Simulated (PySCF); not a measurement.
**C₃H₁₁NOSi₂: density, localisation and related maps**

```csv
atom,x (Å),y (Å),z (Å)
C,-1.7589,-1.1639,-0.9703
C,-1.6195,-0.2278,-0.0429
C,-2.8099,0.3091,0.6893
Si,0.0259,0.5630,0.4338
N,1.3255,-0.4197,-0.1361
Si,3.0111,-0.0230,-0.2005
O,3.3532,1.0637,0.9504
H,-0.9194,-1.5595,-1.5183
H,-2.7220,-1.5807,-1.2295
H,-2.8747,1.3876,0.5532
H,-2.7066,0.1223,1.7572
H,-3.7357,-0.1465,0.3416
H,0.0923,1.9253,-0.1132
H,0.1204,0.6395,1.9049
H,1.0643,-1.2410,-0.6533
H,3.7196,-1.2894,-0.0035
H,3.4023,0.6954,-1.4063
H,3.0232,0.9519,1.8374
```

Geometry: GFN2-xTB.

Theory: B3LYP/def2-SVPD, SCF density, gas phase (PySCF 2.14.0).

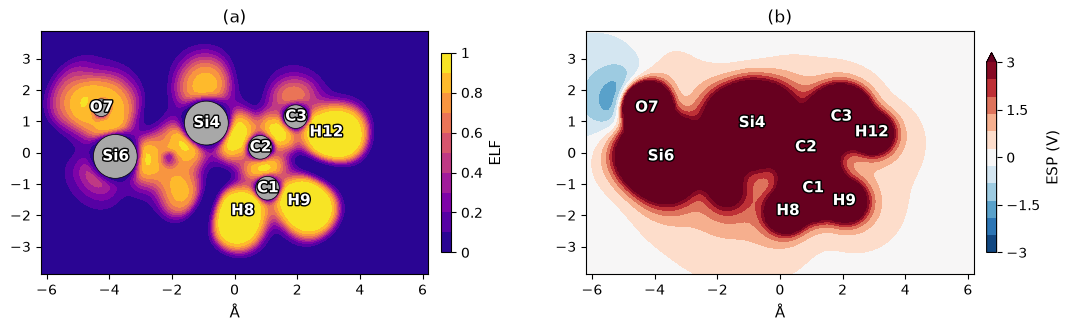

Figure 1. (a) electron localisation function; (b) molecular electrostatic potential on the plane of atoms C2, C3 and H12. Grey discs cover the atomic cores in the ELF map.

Q: Interpret the plot.

A: The section cuts through C, Si, O and H sites.
C–C (1.33 Å): the ELF peaks at about 0.90 between the atoms: a short, multiple covalent bond.
Si–O (1.62 Å): the ELF peaks at about 0.90 between the atoms: a short, strongly polar bond.
C–Si (1.89 Å): the ELF peaks at about 1 between the atoms, as expected for a covalent bond.
C–C (1.50 Å): the ELF peaks at about 0.95 between the atoms; localised, covalent bonding.
The ELF also peaks beside O7, away from the bonds: lone-pair regions.
In this plane, outside the dense part of the molecule, the potential is most negative (−1.6 V) near O7.

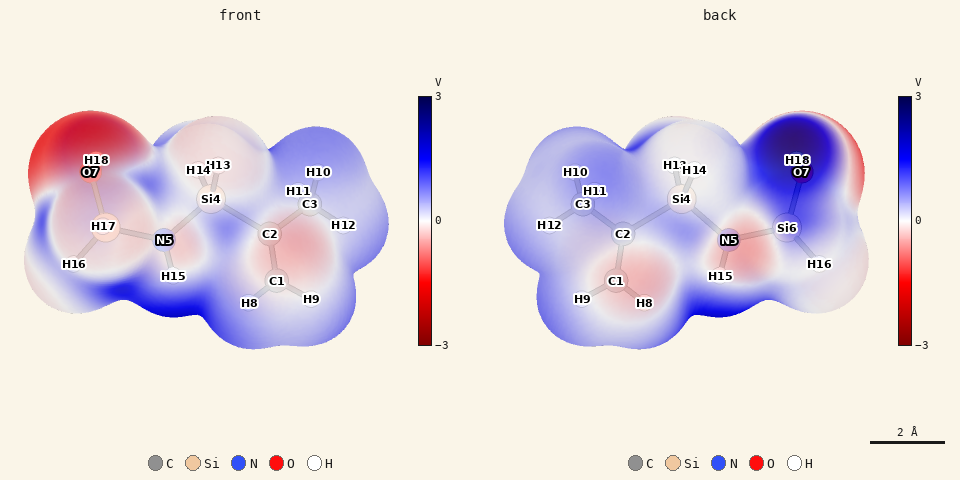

Figure 2. The molecular electrostatic potential painted on the density surface at 0.002 e/bohr³, seen from the front and from behind; red is negative and blue positive.

Q: Describe the electrostatic potential map.

A: The most negative region (about −1.4 V) lies over O7, the most positive (about +2.4 V) over H18. O7 is a likely acceptor of a hydrogen bond.

Q: What dipole moment does the calculation give?

A: Its dipole moment is 1.98 D.

The TDDFT B3LYP/def2-SVPD run behind this (18 atoms in its input) took 99 s on one thread of Arm Neoverse N1, with a peak memory of 0.93 GiB. The host was shared, so the time is rough.
